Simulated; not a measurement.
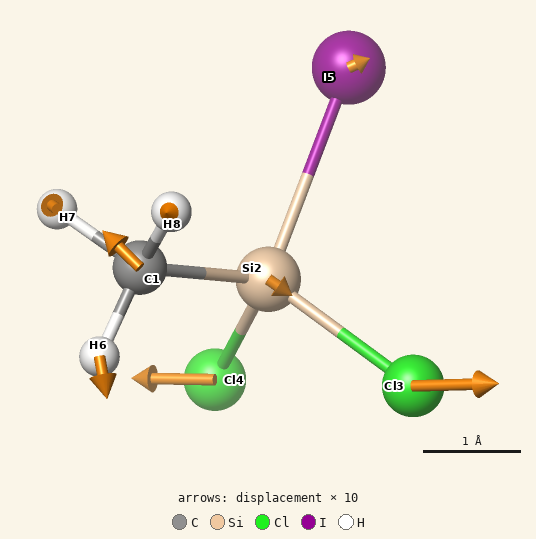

A relaxation of CH₃Cl₂ISi (coarse preliminary run). The starting structure is drawn; orange arrows show the displacements, 10 times their true length. The two geometries are superimposed by the best rigid fit.

The picture is a ball-and-stick view, seen from a free direction.

The start comes from a force field.

Level of theory: RKS PBE-D4/def2-SVP.

The input:
```yaml
crystal:
  periodic: [false, false, false]
  atoms:
    - {symbol: C, position_ang: [-0.679000, -0.341700, 0.720600]}
    - {symbol: Si, position_ang: [0.528200, 0.154400, -0.550500]}
    - {symbol: Cl, position_ang: [2.230300, -0.881700, -0.241600]}
    - {symbol: Cl, position_ang: [-0.026700, -0.380000, -2.419400]}
    - {symbol: I, position_ang: [0.982300, 2.548300, -0.511600]}
    - {symbol: H, position_ang: [-0.938200, -1.355200, 0.693100]}
    - {symbol: H, position_ang: [-1.648400, 0.225300, 0.539600]}
    - {symbol: H, position_ang: [-0.356400, -0.026600, 1.714000]}
basis:
  gaussian: {orbitals: def2-SVP}
hamiltonian: {xc: pbe, dispersion: d4}
relax: {f_tol: 0.03, max_steps: 200}
```

Atoms of which element are displaced furthest, and by how much?

Chlorine: up to 0.10 Å, against 0.06 Å for carbon.

What did the optimiser do to the structure, and how much energy did it gain?

The energy falls by 5.21 kcal/mol in 4 geometry steps. The largest force component goes from 2.7 to 0.024 eV/Å. Cl3 moves most after the best rigid fit: 0.10 Å. Largest moves by element: Cl 0.10 Å, C 0.06 Å, H 0.05 Å, Si 0.03 Å, I 0.02 Å. Among the contacts that change: C1–H6 1.046 → 1.109 Å, Si2–Cl3 2.016 → 2.073 Å, C1–Si2 1.822 → 1.866 Å, C1–H7 1.138 → 1.108 Å. Among the angles between lasting bonds that change: Si2–C1–H6 114.2° → 109.8°, H7–C1–H8 104.7° → 109.0°, Cl3–Si2–Cl4 103.7° → 108.0°.

Timing: a run of the calculation behind this (8 atoms in its input) took 4.9 s of wall time on 4 threads of Intel Xeon Platinum 8581C. The command was `dft run in.yaml --threads 4 --pin off --events-out ev --progress --plain --max-ram 10444MiB`. The host was shared, so the time is rough. The program was a development build.
